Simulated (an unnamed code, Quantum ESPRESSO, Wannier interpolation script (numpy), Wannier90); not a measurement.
# free-standing square Rh monolayer, spacing 3.069 A: anomalous Hall and Nernst conductivities from Wannier functions, part 3 of 3

Aim: the intrinsic anomalous Hall and Nernst conductivities of free-standing square Rh monolayer, spacing 3.069 A, and how far they are converged.

Quantum ESPRESSO and Wannier90; PBE, plane waves, spinors with spin–orbit coupling; Wannier interpolation.

So far. Step 2 (Self-consistent run): The run ends ferromagnetic, in the typed pattern.

**9. Interpolation on dense meshes**

Level of this step: Wannier interpolation of PBE plane-wave DFT on spinors with spin-orbit coupling, PseudoDojo norm-conserving fully relativistic potentials; rigid bands, intrinsic parts; majority spin along the axis (Wannier interpolation script (numpy)).

Now the model is summed over the zone. Several meshes show the convergence; the finer ones use the symmetry of the state to skip equivalent points.

A script takes Wannier90's subspace and gauge as they are, with no iterations of its own, and reads the exact spin matrices. Pairs of states closer than 0.02 eV are damped in the spin and orbital sums (the key broadening serves the optics alone). Meshes are rounded to multiples of the Wannier mesh, and the results are averaged over the point group, which imposes its zeros and equalities. The key l_leaves_out drops the listed p shells from the orbital operator. The cell holds 14.0 Å along the normal, vacuum included. Logs give S/cm of that cell; tables and results give the sheet's conductance, and components with a current or field along the normal have no meaning. The axis is that of the majority spin, which the programs print as a positive magnetization.

berry.in

```
seed = w
model = wannier90
reduce_mesh = true
fermi_energy = -2.24224
temperature = 300
threads = 2
electrons = 9
moments = -0.000 -0.000 1.585
meshes = 55 55 1  115 115 1  170 170 1
outer_window = -5.5 23.78
frozen_window = -5.5 0.76
l_leaves_out = 2  # p shells of the metals
broadening = 0.1
plane = -0.5 -0.5 -0.0  1 0 0  0 1 0
plane_points = 61
node_window = 0.2
node_mesh = 14
```

Run with:

```sh
$ python berry.py berry.in
```

Output:

```text
Wannier interpolation of Berry-phase quantities

 bands 81, functions 18, k-points 25 (5 5 1), neighbours 6
 states in the outer window: 76 to 80; frozen: 10 to 14
 subspace: Omega_I = 17.9551 A^2 [...]; least singular value of the projections 2.22e-01; [...]; share on the trial orbitals 0.9882
 total spread 22.7676 A^2
   n      centre (A)                     spread (A^2)
   1    0.0073   -0.0024    7.9427     1.4126
   2    0.0007   -0.0017    7.9638     1.4709
   3   -0.0032   -0.0002    6.0546     1.4140
   4   -0.0017    0.0027    6.0389     1.4694
   5   -0.4855   -0.4790    7.0063     1.4953
   6    0.4980    0.4976    6.9981     1.5202
[...]
sums are averaged over 16 operations of the point group (8 with time reversal)
 Fermi level of the model for 9 electrons at 300 K: -2.2358 eV (+6 meV from the typed one)
 model ready after 1 s

 anomalous Hall conductivity at the Fermi level (S/cm)
   mesh            T = 0: yz          zx          xy    |  T: yz          zx          xy       seconds   points summed
   55   55    1          0.0         0.0       428.1  |         0.0         0.0       359.8       1.2      3025
  115  115    1          0.0         0.0       420.3  |         0.0         0.0       360.1       0.8      1950
  170  170    1          0.0         0.0       421.8  |         0.0         0.0       361.9       1.6      4275
 mesh 55 55 1: spin Hall z:xy x:yz y:zx     151.6      -0.4       2.0; orbital     476.1    -221.0    -153.8; Nernst   0.000   0.000   1.296
 mesh 115 115 1: spin Hall z:xy x:yz y:zx     149.6      -0.4       2.2; orbital     477.7    -221.0    -154.0; Nernst   0.000   0.000   1.318
 mesh 170 170 1: spin Hall z:xy x:yz y:zx     150.2      -0.4       2.2; orbital     478.1    -221.0    -154.1; Nernst   0.000   0.000   1.309
 largest part removed by the averaging on the shifted mesh 55 55 1 (noise of model and mesh): ahc 0, shc 1, ohc 1

 at the Fermi level, T = 300 K: states below 9.000, density of states 3.705 /eV a cell
 anomalous Nernst conductivity yz zx xy (A/(m K)):     0.000     0.000     1.309
 plasma energies xx yy zz (eV):    2.881    2.881    0.000
 spin moment of the model (muB):    0.000    0.000    1.633
 orbital moment about the atoms (muB):   0.0000   0.0000   0.3611
 spin Hall conductivity ((hbar/e) S/cm); rows current, columns field
   x         0.0        0.0        0.0
             0.0        0.0       -0.4
             0.0       -2.2        0.0
   y         0.0        0.0        0.4
             0.0        0.0        0.0
             2.2        0.0        0.0
   z         0.0      150.2        0.0
          -150.2        0.0        0.0
             0.0        0.0        0.0
 orbital (atom-centred) Hall conductivity ((hbar/e) S/cm); rows current, columns field
   x         0.0        0.0        0.0
             0.0        0.0     -221.0
             0.0      154.1        0.0
   y         0.0        0.0      221.0
             0.0        0.0        0.0
          -154.1        0.0        0.0
   z         0.0      478.1        0.0
          -478.1        0.0        0.0
             0.0        0.0        0.0
[...]
curvature map on 61 x 61 points: largest |Omega| x y z (A^2)        0.0        0.0      288.8

 touching points of neighbouring bands within 0.2 eV: 21 found (1 s; the search isn't exhaustive)
    k (fractional)              lower band  E-EF (eV)  Chern number
  -0.4198   0.1520   0.0000        9       0.103 line or unresolved
   0.1524  -0.4183   0.0000        9       0.102 line or unresolved
  -0.2985  -0.1998   0.0000        9      -0.099 line or unresolved
  -0.1991  -0.3005   0.0000        9      -0.096 line or unresolved
  -0.2021   0.2872   0.0000        9      -0.113 line or unresolved
   0.2878  -0.2020   0.0000        9      -0.112 line or unresolved
   0.1534  -0.1237   0.0000        9      -0.174 line or unresolved
  -0.1278   0.1513   0.0000        9      -0.172 line or unresolved
   0.1482   0.4362   0.0000        9       0.119 line or unresolved
   0.4361   0.1482   0.0000        9       0.119 line or unresolved
  -0.4779  -0.1423   0.0000        9       0.142 line or unresolved
  -0.1419  -0.4860   0.0000        9       0.144 line or unresolved
  -0.1525  -0.1256   0.0000        9      -0.173 line or unresolved
   0.2002  -0.2969   0.0000        9      -0.101 line or unresolved
  -0.2955   0.2006   0.0000        9      -0.103 line or unresolved
   0.2841   0.1849   0.0000        9      -0.108 line or unresolved
   0.1849   0.2841   0.0000        9      -0.108 line or unresolved
   0.1643   0.0846   0.0000        9      -0.190 line or unresolved
   0.0850   0.1642   0.0000        9      -0.190 line or unresolved
  -0.3519   0.0127   0.0000        9       0.132 line or unresolved
   0.0141  -0.3517   0.0000        9       0.131 line or unresolved

 done after 6 s
```

Run time: 7 s. Hardware: 2 threads of Intel Xeon at 2.70GHz, shared host; peak memory 0.13 GiB.

The model follows the run's bands within 1.5 eV of the Fermi energy to 4.4 meV r.m.s. and 20 meV at worst, inside the 50 and 400 meV that were set as limits.

On the meshes from coarse to fine the Hall conductance at 300 K reads 1.300, 1.301 and 1.308 e²/h. The last step changes it by under 1 %, so at the Fermi energy the sum has settled for this model.

On the meshes from coarse to fine the spin Hall component z:xy at 300 K reads 0.548, 0.541 and 0.543 (hbar/e) e²/h. The last step changes it by under 1 %, so at the Fermi energy the sum has settled for this model.

T = 300 K, mesh [170, 170, 1]. The anomalous Hall conductivity, xy by shift of the Fermi energy, zero at the neutral filling:

```
shift of the Fermi energy (eV)  anomalous Hall conductivity, xy (e²/h)
                         -1.50                                   0.386
                         -1.25                                   -1.23
                         -1.00                                   -2.52
                         -0.75                                   -2.35
                         -0.50                                  -0.717
                         -0.25                                   0.526
                          0.00                                    1.31
                          0.25                                    1.71
                          0.50                                   0.219
                          0.75                                   0.113
                          1.00                                   0.079
                          1.25                                    0.06
                          1.50                                   0.046
```

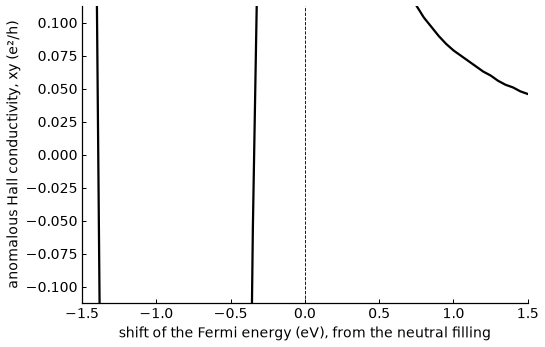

Anomalous Hall conductivity, xy, plotted against shift of the Fermi energy. Below 1 eV the curve runs off the scale.

T = 300 K, mesh [170, 170, 1]. The anomalous Nernst conductivity, xy by shift of the Fermi energy, zero at the neutral filling:

```csv
shift of the Fermi energy (eV),"anomalous Nernst conductivity, xy (nA/K)"
-1.50,-0.424
-1.25,1.23
-1.00,0.853
-0.75,1.96
-0.50,-0.77
-0.25,-1.56
0.00,1.83
0.25,2.26
0.50,0.357
0.75,0.055
1.00,0.027
1.25,0.02
1.50,0.013
```

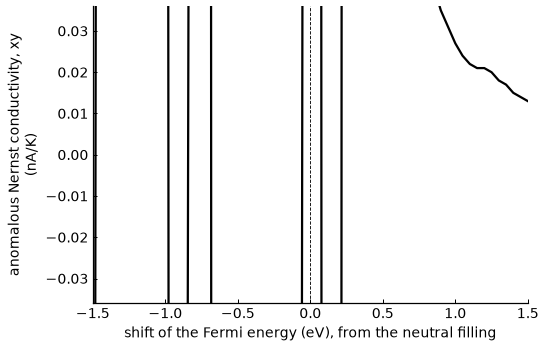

Anomalous Nernst conductivity, xy, plotted against shift of the Fermi energy. Below 1 eV the curve runs off the scale.

Bands and moments of 0 K. Anomalous Nernst conductivity, xy against T:

```csv
T (K),"anomalous Nernst conductivity, xy (nA/K)"
50,0.487
100,0.981
150,1.39
200,1.67
300,1.83
400,1.57
500,1.11
```

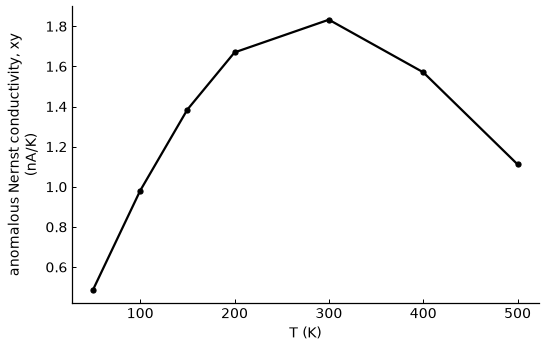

Anomalous Nernst conductivity, xy against T.

T = 300 K, mesh [170, 170, 1]. Spin Hall conductivity, z:xy against shift of the Fermi energy, zero at the neutral filling:

| shift of the Fermi energy (eV) | spin Hall conductivity, z:xy ((hbar/e) e²/h) |
| --- | --- |
| -1.4 | -0.0470 |
| -1.2 | -0.0740 |
| -1.0 | 0.63 |
| -0.8 | -0.363 |
| -0.6 | -0.144 |
| -0.4 | -0.004 |
| -0.2 | 0.343 |
| 0.0 | 0.543 |
| 0.2 | 0.8 |
| 0.4 | 0.064 |
| 0.6 | 0.120 |
| 0.8 | 0.099 |
| 1.0 | 0.085 |
| 1.2 | 0.0730 |
| 1.4 | 0.0640 |

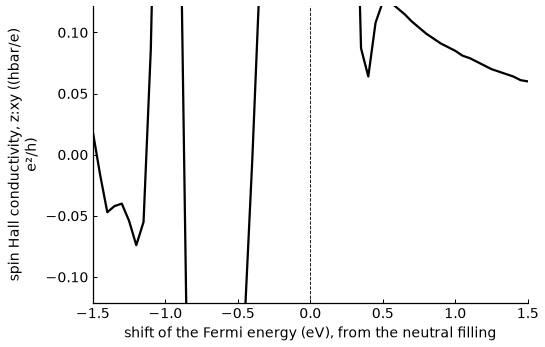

Spin Hall conductivity, z:xy against shift of the Fermi energy. Below 1 eV the curve runs off the scale.

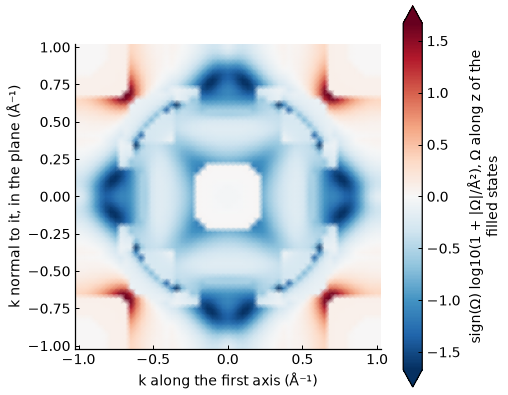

Sign(Ω) log10(1 + |Ω|/Å²), Ω along z of the filled states over k along [1.0, 0.0, 0.0] and k along [0.0, 1.0, 0.0].

**10. Spin Hall conductivity by postw90**

postw90 gives one component by its own formula, as a check of size and sign.

w.win

```
(the same file with)
berry = true
berry_task = shc
shc_method = qiao
berry_kmesh = 50 50 1
shc_alpha = 1
shc_beta = 2
shc_gamma = 3
kubo_adpt_smr = false
kubo_smr_fixed_en_width = 0.1
fermi_energy_min = -3.2422
fermi_energy_max = -1.2422
fermi_energy_step = 0.1
```

Run with:

```sh
$ OMP_NUM_THREADS=1 mpirun -n 2 postw90.x w > shc.out
```

Output:

```text
[excerpt: banners, tables of k-points and intermediate centres left out]
                                    SYSTEM
                                    ------
                              Lattice Vectors (Ang)
                    a_1     3.069000   0.000000   0.000000
                    a_2     0.000000   3.069000   0.000000
                    a_3     0.000000   0.000000  14.000000
                   Unit Cell Volume:     131.86265  (Ang^3)
                        Reciprocal-Space Vectors (Ang^-1)
                    b_1     2.047307   0.000000   0.000000
                    b_2     0.000000   2.047307   0.000000
                    b_3     0.000000   0.000000   0.448799
 *----------------------------------------------------------------------------*
 |   Site       Fractional Coordinate          Cartesian Coordinate (Ang)     |
 +----------------------------------------------------------------------------+
 | rh   1   0.00000   0.00000   0.50000   |    0.00000   0.00000   7.00000    |
 *----------------------------------------------------------------------------*
 *-------------------------------- POSTW90 -----------------------------------*
 |  Number of Wannier Functions               :                18             |
 |  Number of electrons per state             :                 1             |
 |  Scissor shift applied to conduction bands :             0.000             |
 |  Number of valence bands                   :       not defined             |
 |  Fermi energy     :      21 steps from   -3.242 to   -1.242 eV             |
 |  Output verbosity (1=low, 5=high)          :                 1             |
 |  Timing Level (1=low, 5=high)              :                 1             |
 |  Optimisation (0=memory, 3=speed)          :                 3             |
[... cut ...]
 | Completeness relation is fully satisfied [Eq. (B1), PRB 56, 12847 (1997)]  |
 +----------------------------------------------------------------------------+
 |                  b_k Vectors (Ang^-1) and Weights (Ang^2)                  |
 |                  ----------------------------------------                  |
 |            No.         b_k(x)      b_k(y)      b_k(z)        w_b           |
 |            ---        --------------------------------     --------        |
 +----------------------------------------------------------------------------+
 |                           b_k Directions (Ang^-1)                          |
 |                           -----------------------                          |
 |            No.           x           y           z                         |
 |            ---        --------------------------------                     |
 +----------------------------------------------------------------------------+
 Reading restart information from file w.chk :
 written on   at 20:32:01 ... done
 Reading overlaps from w.mmn in get_AA_R
 Computed and read Wannier centres different. This can happen for guiding_centres=T
 Reading spin matrices from w.spn in get_SS_R : Created
 Reading spin matrices from w.spn in get_SHC_R : Created
 Reading overlaps from w.mmn in get_SHC_R
 Properties calculated in module  b e r r y
   * Spin Hall Conductivity
     Qiao's SHC (Phys.Rev.B 98.214402)
     Fermi energy scan
 Calculation started
 Interpolation grid: 50 50 1
 Using fixed smearing
       fixed smearing width    0.100 eV
 Output data files related to Spin Hall conductivity:
   * w-shc-fermiscan.dat
 All done: postw90 exiting
```

T = 0 K, mesh [50, 50, 1]. Spin Hall conductivity, z:xy against shift of the Fermi energy, zero at the Fermi energy typed for the model:

| shift of the Fermi energy (eV) | spin Hall conductivity, z:xy ((hbar/e) e²/h) |
| --- | --- |
| -1.000 | 0.575 |
| -0.900 | 0.225 |
| -0.800 | -0.327 |
| -0.700 | -0.371 |
| -0.600 | -0.108 |
| -0.500 | -0.076 |
| -0.400 | 0.059 |
| -0.300 | 0.248 |
| -0.200 | 0.345 |
| -0.100 | 0.46 |
| 0.000 | 0.652 |
| 0.100 | 0.353 |
| 0.200 | 0.811 |
| 0.300 | 0.294 |
| 0.400 | 0.181 |
| 0.500 | 0.103 |
| 0.600 | 0.107 |
| 0.700 | 0.091 |
| 0.800 | 0.077 |
| 0.900 | 0.072 |
| 1.000 | 0.06 |

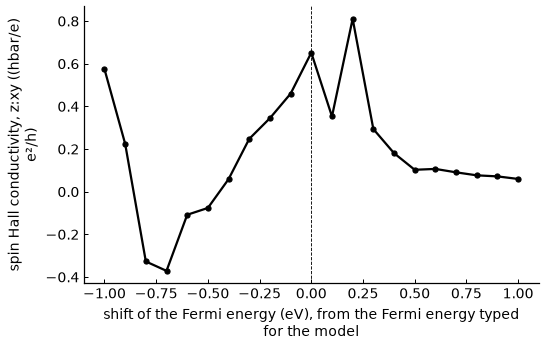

Spin Hall conductivity, z:xy against shift of the Fermi energy.

The scan is centred on the Fermi energy typed for the model. At zero temperature and on this coarse mesh it is a rough check: at zero shift it gives 0.652 against 0.543 from the script's dense sum.

**11. A check by hand**

The log gives 361.9 S/cm for a cell 14.00 Å high. A sheet's conductance is that value times the height: 361.9 S/cm × 14.00×10⁻⁸ cm = 5.067×10⁻⁵ S. One quantum is e²/h = 3.874×10⁻⁵ S, so the sheet carries 1.308 e²/h, whatever the vacuum.

**12. Outcome**

| Item | Value |
| --- | --- |
| state | ferromagnetic |
| anomalous Hall conductivity at 300 K, σ_xy | 1.308 e²/h |
| anomalous Nernst conductivity at 300 K, α_xy | 1.83 nA/K |
| spin Hall conductivity z:xy (spin:current,field) at 300 K | 0.543 (hbar/e) e²/h |
| Wannier functions | 18, miss along the path 4.4 meV r.m.s. near the Fermi energy |

In words: At 300 K the intrinsic Hall conductivity of the sheet is 1.31 e²/h. The spin Hall conductivity z:xy is 0.543 (hbar/e) e²/h. Within ±1.0 eV this spin Hall component is largest in size, about 0.8, with the Fermi energy shifted by 0.20 eV, and it changes sign in that range; away from zero shift the mesh wasn't checked. A shift of the Fermi energy by ±0.1 eV moves the largest component between 0.79 and 1.50 e²/h, so doping, disorder or another functional can change it much. The curvature is concentrated in small spots (up to 289 Å² on the map), which is why the sums need dense meshes. In the results only the spin Hall component with the spin along the moments is given; where spin–orbit splittings are small, it also hangs on the damping of close pairs (0.02 eV here). Only the intrinsic part is computed; wherever there are carriers, scattering adds side-jump and skew parts of either sign. The typed magnetic state was kept; it was not shown to be the lowest, and a real sample may order otherwise. The atoms were not relaxed.

[Logs and program files are shortened in this print: banners, set-up blocks, solver, clock and traceback lines can be left out without a mark of their own.]

[Logs are printed without paths, hosts, clocks, repeated set-up lines and the standing remarks that a program may print on its own settings, such as how far it seeks lower states.]

[Hosts, paths, dates, database ids (printed as entryN), source tags and the programs' standing remarks are cut or masked in the printed files.]

[Where a cell is said to come from a database of computed structures, the database is the Materials Project.]

[Lattice constants of own cells that a recipe calls measured were typed without a cited source.]

[This study's Quantum ESPRESSO runs used version 7.5.]
